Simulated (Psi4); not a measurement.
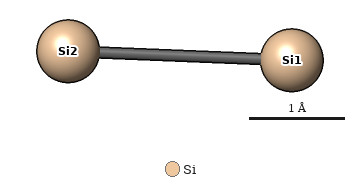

The structure (ball-and-stick view, seen at a tilt; atoms are numbered from 1 in the order of the input). Bond lengths as drawn: Si–Si 2.37 Å.

# Frequency calculation, with input and output: Si₂

- system: Si₂ (disilicon), multiplicity 3, SMILES [Si]=[Si]
- method: SVWN-RPA/3-21G, UKS (Psi4 1.11)

The geometry was optimised with SVWN-RPA/3-21G.

## What the program printed
```
gradient() will perform analytic gradient computation.

   => Loading Basis Set <=

    Name: 3-21G
    Role: ORBITAL
    Keyword: BASIS

         ---------------------------------------------------------
                                   SCF
                              UKS Reference
                        1 Threads,   1525 MiB Core
         ---------------------------------------------------------

  ==> Geometry <==

    Molecular point group: c1
    Full point group: D_inf_h

    Geometry (in Angstrom), charge = 0, multiplicity = 3:

       Center              X                  Y                   Z               Mass
    ------------   -----------------  -----------------  -----------------  -----------------
         SI           0.000000000000     0.000000000000    -1.187114000000    27.976926534650
         SI           0.000000000000     0.000000000000     1.187114000000    27.976926534650

  Running in c1 symmetry.

  Rotational constants: A = ************  B =      0.21379  C =      0.21379 [cm^-1]
  Rotational constants: A = ************  B =   6409.17821  C =   6409.17821 [MHz]
  Nuclear repulsion =   43.685245600388839

  Charge       = 0
  Multiplicity = 3
  Electrons    = 28
  Nalpha       = 15
  Nbeta        = 13

  ==> Algorithm <==

  SCF Algorithm Type is DF.
  DIIS enabled.
  MOM enabled.
  Fractional occupation disabled.
  Guess Type is SAD.
  Energy threshold   = 1.00e-08
  Density threshold  = 1.00e-08
  Integral threshold = 1.00e-12

  ==> Primary Basis <==

  Basis Set: 3-21G
    Blend: 3-21G
    Number of shells: 14
    Number of basis functions: 26
    Number of Cartesian functions: 26
    Spherical Harmonics?: false
    Max angular momentum: 1

  ==> DFT Potential <==

   => LibXC <=

    Version 7.1.2

   => Composite Functional: SVWN <=

    Slater exchange
    Vosko, Wilk & Nusair (VWN5_RPA)

    Deriv               =              1
    GGA                 =          FALSE
    Meta                =          FALSE

    Exchange Hybrid     =          FALSE
    MP2 Hybrid          =          FALSE

   => Exchange Functionals <=

    1.0000         XC_LDA_X

   => Correlation Functionals <=

    1.0000   XC_LDA_C_VWN_RPA

   => LibXC Density Thresholds  <==

    XC_LDA_C_VWN_RPA:  1.00E-15
    XC_LDA_X:  1.00E-15

   => Molecular Quadrature <=

    Radial Scheme          =       TREUTLER
    Pruning Scheme         =           NONE
    Nuclear Scheme         =       TREUTLER

    Blocking Scheme        =         OCTREE
    BS radius alpha        =              1
    Pruning alpha          =              1
    Radial Points          =             75
    Spherical Points       =            302
    Total Points           =          40900
    Total Blocks           =            374
    Max Points             =            256
    Max Functions          =             25
    Weights Tolerance      =       1.00E-15

   => Loading Basis Set <=

    Name: (3-21G AUX)
    Role: JKFIT
    Keyword: DF_BASIS_SCF

  ==> Integral Setup <==

  DFHelper Memory: AOs need 0.002 GiB; user supplied 1.111 GiB.
  SCF_SUBTYPE=INCORE selected. In-core MEM_DF algorithm will be used.
  Using in-core AOs.

  ==> MemDFJK: Density-Fitted J/K Matrices <==

    J tasked:                   Yes
    K tasked:                    No
    wK tasked:                   No
    Memory [MiB]:              1138
    Algorithm:                 Core
    Schwarz Cutoff:           1E-12
    Mask sparsity (%):       2.6627
    Fitting Condition:        1E-10

   => Auxiliary Basis Set <=

  Basis Set: (3-21G AUX)
    Blend: DEF2-UNIVERSAL-JKFIT
    Number of shells: 76
    Number of basis functions: 310
    Number of Cartesian functions: 310
    Spherical Harmonics?: false
    Max angular momentum: 4

  Cached 100.0% of DFT collocation blocks in 0.006 [GiB].

  Minimum eigenvalue in the overlap matrix is 3.2287767287E-02.
  Reciprocal condition number of the overlap matrix is 1.0689804695E-02.
    Using symmetric orthogonalization.

  ==> Pre-Iterations <==

  SCF Guess: Superposition of Atomic Densities via on-the-fly atomic UHF (no occupation information).

   -------------------------
    Irrep   Nso     Nmo
   -------------------------
     A         26      26
   -------------------------
    Total      26      26
   -------------------------

  ==> Iterations <==

                           Total Energy        Delta E     RMS |[F,P]|

   @DF-UKS iter SAD:  -573.63232368663057   -5.73632e+02   0.00000e+00
   @DF-UKS iter   1:  -574.02471137299483   -3.92388e-01   7.15263e-03 ADIIS/DIIS
   @DF-UKS iter   2:  -574.03891390634828   -1.42025e-02   4.81299e-03 ADIIS/DIIS
   @DF-UKS iter   3:  -574.05458979245066   -1.56759e-02   1.03011e-03 ADIIS/DIIS
   @DF-UKS iter   4:  -574.05012706606942    4.46273e-03   1.39891e-03 ADIIS/DIIS
   @DF-UKS iter   5:  -574.05537433804250   -5.24727e-03   6.50877e-04 ADIIS/DIIS/MOM
   @DF-UKS iter   6:  -574.05573619551842   -3.61857e-04   3.35218e-04 ADIIS/DIIS/MOM
   @DF-UKS iter   7:  -574.05586844287882   -1.32247e-04   1.04021e-05 DIIS/MOM
   @DF-UKS iter   8:  -574.05586856517436   -1.22296e-07   2.18162e-07 DIIS/MOM
   @DF-UKS iter   9:  -574.05586856522655   -5.21823e-11   4.82210e-08 DIIS/MOM
   @DF-UKS iter  10:  -574.05586856521859    7.95808e-12   1.11051e-07 DIIS/MOM
   @DF-UKS iter  11:  -574.05586856522882   -1.02318e-11   6.80247e-10 DIIS/MOM
  Energy and wave function converged.

  ==> Post-Iterations <==

   Electrons on quadrature grid:
      Nalpha   =   14.9999957546 ; deviation = -4.245e-06
      Nbeta    =   12.9999964047 ; deviation = -3.595e-06
      Ntotal   =   27.9999921592 ; deviation = -7.841e-06

   @Spin Contamination Metric:   8.611871310E-04
   @S^2 Expected:                2.000000000E+00
   @S^2 Observed:                2.000861187E+00
   @S   Expected:                1.000000000E+00
   @S   Observed:                1.000000000E+00

    Orbital Energies [Eh]
    ---------------------

    Alpha Occupied:

       1A    -64.691501     2A    -64.691226     3A     -5.030451
       4A     -5.029026     5A     -3.475495     6A     -3.475495
       7A     -3.475123     8A     -3.475123     9A     -3.467235
      10A     -3.466335    11A     -0.510353    12A     -0.367001
      13A     -0.229489    14A     -0.229489    15A     -0.212021

    Alpha Virtual:

      16A     -0.137301    17A     -0.137301    18A     -0.012406
      19A      0.214223    20A      0.261854    21A      0.261854
      22A      0.270234    23A      0.290213    24A      0.299010
      25A      0.299010    26A      0.361696

    Beta Occupied:

       1A    -64.688882     2A    -64.688607     3A     -5.027238
       4A     -5.025834     5A     -3.470710     6A     -3.470710
       7A     -3.470347     8A     -3.470347     9A     -3.464884
      10A     -3.463999    11A     -0.481796    12A     -0.341089
      15A     -0.196937

    Beta Virtual:

      13A     -0.197521    14A     -0.197521    16A     -0.107200
      17A     -0.107200    18A      0.003763    19A      0.241390
      20A      0.282533    21A      0.287058    22A      0.287058
      23A      0.304660    24A      0.320596    25A      0.320596
      26A      0.383215

    Final Occupation by Irrep:
              A
    DOCC [    13 ]
    SOCC [     2 ]
    NA   [    15 ]
    NB   [    13 ]

  @DF-UKS Final Energy:  -574.05586856522882

   => Energetics <=

    Nuclear Repulsion Energy =             43.6852456003888392
    One-Electron Energy =                -885.2107332453963409
    Two-Electron Energy =                 307.2777592068099466
    DFT Exchange-Correlation Energy =     -39.8081401270313151
    Empirical Dispersion Energy =           0.0000000000000000
    VV10 Nonlocal Energy =                  0.0000000000000000
    Total Energy =                       -574.0558685652288204

  UHF NO Occupations:
  HONO-2 :   13  A 1.9996295
  HONO-1 :   14  A 1.0000000
  HONO-0 :   15  A 1.0000000
  LUNO+0 :   16  A 0.0003705
  LUNO+1 :   17  A 0.0000380
  LUNO+2 :   18  A 0.0000207
  LUNO+3 :   19  A 0.0000005

Computation Completed

Properties will be evaluated at   0.000000,   0.000000,   0.000000 [a0]

Properties computed using the SCF density matrix

 Multipole Moments:

 ------------------------------------------------------------------------------------
     Multipole            Electronic (a.u.)      Nuclear  (a.u.)        Total (a.u.)
 ------------------------------------------------------------------------------------

 L = 1.  Multiply by 2.5417464519 to convert [e a0] to [Debye]
 Dipole X            :          0.0000001            0.0000000            0.0000001
 Dipole Y            :         -0.0000000            0.0000000           -0.0000000
 Dipole Z            :          0.0000000            0.0000000            0.0000000
 Magnitude           :                                                    0.0000001

 ------------------------------------------------------------------------------------

	total time  =          1 seconds =       0.02 minutes

         ------------------------------------------------------------
                                   SCF GRAD
         ------------------------------------------------------------

  ==> Geometry <==

    Molecular point group: c1
    Full point group: D_inf_h

    Geometry (in Angstrom), charge = 0, multiplicity = 3:

       Center              X                  Y                   Z               Mass
    ------------   -----------------  -----------------  -----------------  -----------------
         SI           0.000000000000     0.000000000000    -1.187114000000    27.976926534650
         SI           0.000000000000     0.000000000000     1.187114000000    27.976926534650

  Nuclear repulsion =   43.685245600388839

  ==> Basis Set <==

  Basis Set: 3-21G
    Blend: 3-21G
    Number of shells: 14
    Number of basis functions: 26
    Number of Cartesian functions: 26
    Spherical Harmonics?: false
    Max angular momentum: 1

  ==> DFJKGrad: Density-Fitted SCF Gradients <==

    Gradient:                    1
    J tasked:                  Yes
    K tasked:                   No
    wK tasked:                  No
    Integrals threads:           1
    Memory [MiB]:             1144
    Schwarz Cutoff:          1E-12
    Fitting Condition:       1E-10

   => Auxiliary Basis Set <=

  Basis Set: (3-21G AUX)
    Blend: DEF2-UNIVERSAL-JKFIT
    Number of shells: 76
    Number of basis functions: 310
    Number of Cartesian functions: 310
    Spherical Harmonics?: false
    Max angular momentum: 4

  ==> DFT Potential <==

   => LibXC <=

    Version 7.1.2

   => Composite Functional: SVWN <=

    Slater exchange
    Vosko, Wilk & Nusair (VWN5_RPA)

    Deriv               =              1
    GGA                 =          FALSE
    Meta                =          FALSE

    Exchange Hybrid     =          FALSE
    MP2 Hybrid          =          FALSE

   => Exchange Functionals <=

    1.0000         XC_LDA_X

   => Correlation Functionals <=

    1.0000   XC_LDA_C_VWN_RPA

   => LibXC Density Thresholds  <==

    XC_LDA_C_VWN_RPA:  1.00E-15
    XC_LDA_X:  1.00E-15

   => Molecular Quadrature <=

    Radial Scheme          =       TREUTLER
    Pruning Scheme         =           NONE
    Nuclear Scheme         =       TREUTLER

    Blocking Scheme        =         OCTREE
    BS radius alpha        =              1
    Pruning alpha          =              1
    Radial Points          =             75
    Spherical Points       =            302
    Total Points           =          40900
    Total Blocks           =            374
    Max Points             =            256
    Max Functions          =             25
    Weights Tolerance      =       1.00E-15

  -Total Gradient:
     Atom            X                  Y                   Z
    ------   -----------------  -----------------  -----------------
       1        0.000000000000     0.000000000000    -0.000826226720
       2        0.000000000000     0.000000000000     0.000826226720

	total time  =          0 seconds =       0.00 minutes
```

## Standard output
```
---------------------
  #    meV     cm^-1
---------------------
  0    0.6i      4.8i
  1    0.6i      4.8i
  2    0.0i      0.0i
  3    0.0       0.0
  4    0.0       0.0
  5   52.2     420.9
---------------------
Zero-point energy: 0.026 eV
```

The run was set up as follows.

## The input (run.py)
```python
import numpy as np
from ase.calculators.psi4 import Psi4
from ase import Atoms
from ase.vibrations import Vibrations

mol = Atoms(['Si', 'Si'], positions=[
    [0.000000, 0.000000, -0.097514],
    [0.000000, 0.000000, 2.271714],
])
calc = Psi4(atoms=mol, method='svwn', basis='3-21G', memory='1600MB', num_threads=1, charge=0, multiplicity=3, label='si2', reference='uks')
calc.psi4.set_options({'mom_start': 5, 'maxiter': 100})
mol.calc = calc

vib = Vibrations(mol, delta=0.005)
vib.run()
vib.summary()
```

Launched with:
```bash
python run.py
```

## Summary

| quantity | value |
| --- | --- |
| outcome | converged |
| total energy | −574.055872 hartree |
| basis functions | 26 |
| ⟨S²⟩ | 2.001 |
| dipole moment | 0.00 D |
| hardware | 1 thread of Intel Xeon @ 2.90GHz (Ice Lake), 192 GiB of memory available, shared host |
| wall time | 14 s |
| peak memory | 0.3 GiB |

The record of the run, not the program, notes: occupations held by overlap or a lasting level shift; may not be the lowest state.
